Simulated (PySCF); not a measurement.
# NMR shielding calculation of C6H9BO

The run: NMR shielding calculation of C6H9BO, SMILES COBC1=CCC=C1. Method and program: GIAO BP86/pcSseg-1 NMR shielding, non-relativistic, gas phase (PySCF 2.14.0).

The geometry comes from this level: GFN2-xTB. Figures and captions count atoms from 1; the log counts them from 0 in places.

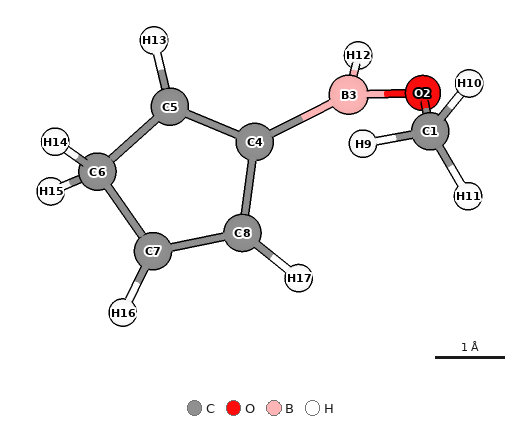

Figure 1. The input geometry (ball-and-stick view, seen at a tilt; atoms are numbered from 1 in the order of the input).

## The input
```
{"job": {"kind": "nmr", "xc": "BP86", "basis": "pcSseg-1", "pop": false}, "charge": 0, "multiplicity": 1}
C      2.679998     0.032750     0.525603
O      2.305733     0.467856    -0.757781
B      1.062239     0.562934    -1.219226
C     -0.239383     0.176880    -0.431734
C     -1.387366     0.885071    -0.375879
C     -2.396569     0.201324     0.484955
C     -1.667779    -1.028540     0.911194
C     -0.439492    -1.023601     0.381504
H      1.849537     0.081298     1.233724
H      3.493832     0.672352     0.874762
H      3.044183    -0.996406     0.466262
H      0.994884     0.993683    -2.311743
H     -1.578795     1.827121    -0.857381
H     -2.695499     0.818775     1.335448
H     -3.306535    -0.036192    -0.071116
H     -2.103938    -1.779517     1.544979
H      0.305548    -1.791575     0.500387
```

The first line tells a small driver script what to run in PySCF; the rest is the geometry in Å.

Machine: 1 CPU thread, shared host.

Command:
```bash
OMP_NUM_THREADS=1 python <driver script> task.json out
```

## What the program printed
```
coarse grid: 14272 points
cycle   1  E = -333.8648765797  dE =  9.481e-01  |g| = 7.745e-01  |ddm| = 3.757e+00
cycle   2  E = -333.5231138199  dE =  3.418e-01  |g| = 1.495e+00  |ddm| = 2.002e+00
cycle   3  E = -333.9817741488  dE = -4.587e-01  |g| = 2.946e-01  |ddm| = 1.492e+00
cycle   4  E = -334.0000950426  dE = -1.832e-02  |g| = 8.225e-02  |ddm| = 2.919e-01
cycle   5  E = -334.0012693096  dE = -1.174e-03  |g| = 4.511e-02  |ddm| = 1.133e-01
cycle   6  E = -334.0017218487  dE = -4.525e-04  |g| = 2.198e-02  |ddm| = 5.820e-02
cycle   7  E = -334.0018505103  dE = -1.287e-04  |g| = 3.193e-03  |ddm| = 2.204e-02
cycle   8  E = -334.0018529226  dE = -2.412e-06  |g| = 9.240e-04  |ddm| = 3.454e-03
final grid: 138016 points
cycle   9  E = -334.0823903045  dE = -6.022e-05  |g| = 1.089e-02  |ddm| = 4.376e-02
cycle  10  E = -334.0823053806  dE =  8.492e-05  |g| = 2.360e-02  |ddm| = 2.277e-02
cycle  11  E = -334.0824126210  dE = -1.072e-04  |g| = 2.458e-03  |ddm| = 1.635e-02
cycle  12  E = -334.0824140607  dE = -1.440e-06  |g| = 5.491e-04  |ddm| = 2.707e-03
cycle  13  E = -334.0824141092  dE = -4.854e-08  |g| = 3.521e-04  |ddm| = 8.241e-04
cycle  14  E = -334.0824141412  dE = -3.203e-08  |g| = 7.481e-05  |ddm| = 3.476e-04
cycle  15  E = -334.0824141427  dE = -1.511e-09  |g| = 1.396e-05  |ddm| = 8.095e-05
cycle  16  E = -334.0824141428  dE = -4.468e-11  |g| = 5.704e-06  |ddm| = 1.655e-05
```

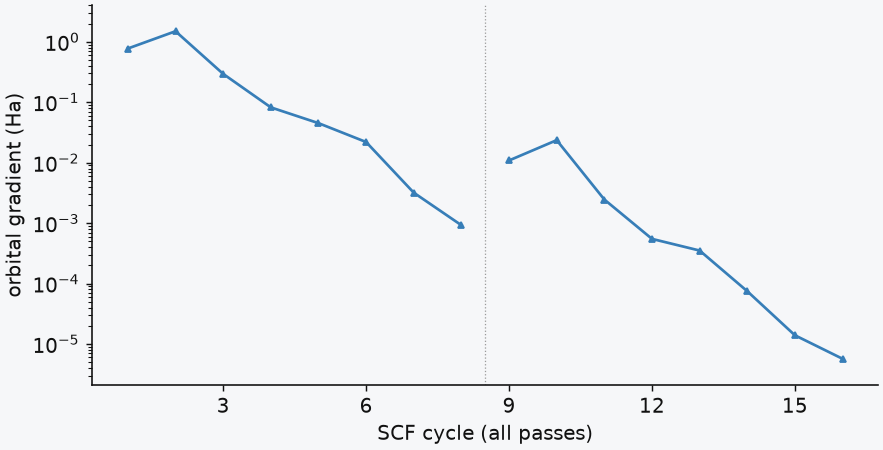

Figure 2. Convergence of the self-consistent field: orbital gradient against the SCF cycle. The dotted line marks the change from a coarse to the final integration grid. The first 8 cycles use a coarse grid, the final grid takes over at cycle 9, and the field converges after 16 cycles in all.

```
converged SCF energy = -334.0824141428

GIAO shielding tensors (ppm)
atom      isotropic    diamagn.    paramagn.     s11        s22        s33       span
  0 C      122.290     248.011    -125.721     95.404     97.894    173.570     78.166
  1 O      140.348     389.624    -249.276    -61.025    122.953    359.116    420.140
  2 B       54.661     195.844    -141.183     24.183     45.318     94.482     70.299
  3 C       30.317     256.833    -226.515    -64.093     11.706    143.340    207.433
  4 C       29.169     254.014    -224.845    -75.519     17.435    145.591    221.110
  5 C      133.089     255.468    -122.379    119.263    133.971    146.034     26.771
  6 C       44.433     255.712    -211.279    -53.726     39.814    147.212    200.938
  7 C       42.389     253.073    -210.684    -57.244     46.683    137.727    194.971
  8 H       27.239      32.236      -4.997     23.421     28.481     29.816      6.395
  9 H       27.459      27.783      -0.325     23.816     26.063     32.497      8.681
 10 H       27.409      29.409      -1.999     24.647     25.151     32.430      7.782
 11 H       26.133      30.353      -4.220     23.880     26.471     28.048      4.168
 12 H       24.716      33.067      -8.351     22.875     24.404     26.870      3.995
 13 H       28.484      29.512      -1.028     24.314     26.698     34.440     10.126
 14 H       28.426      28.692      -0.265     24.096     26.734     34.450     10.355
 15 H       25.086      31.752      -6.666     23.993     24.865     26.400      2.408
 16 H       24.802      33.717      -8.915     22.569     23.612     28.224      5.655
```

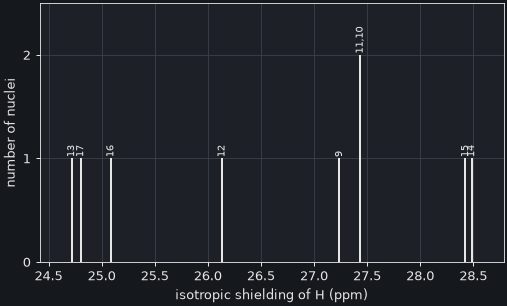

Figure 3. Isotropic shieldings of the hydrogen nuclei in this fixed geometry, labelled by atom number; shielding grows to the right, so chemical shift grows to the left. The least shielded is H13 (24.7 ppm), the most shielded H14 (28.5 ppm).

## Results in brief

| quantity | value |
| --- | --- |
| outcome | converged |
| total energy | −334.082414 hartree |
| HOMO | −5.53 eV |
| LUMO | −1.95 eV |
| dipole moment | 2.18 D |
| isotropic shielding, C | 29.2 to 133.1 ppm |
| isotropic shielding, O | 140.3 ppm |
| isotropic shielding, B | 54.7 ppm |
| isotropic shielding, H | 24.7 to 28.5 ppm |
| wall time | 40 s |
| peak memory | 0.65 GiB |

Hardware: one thread of Intel Xeon at 2.6 GHz. The machine was shared with other jobs.
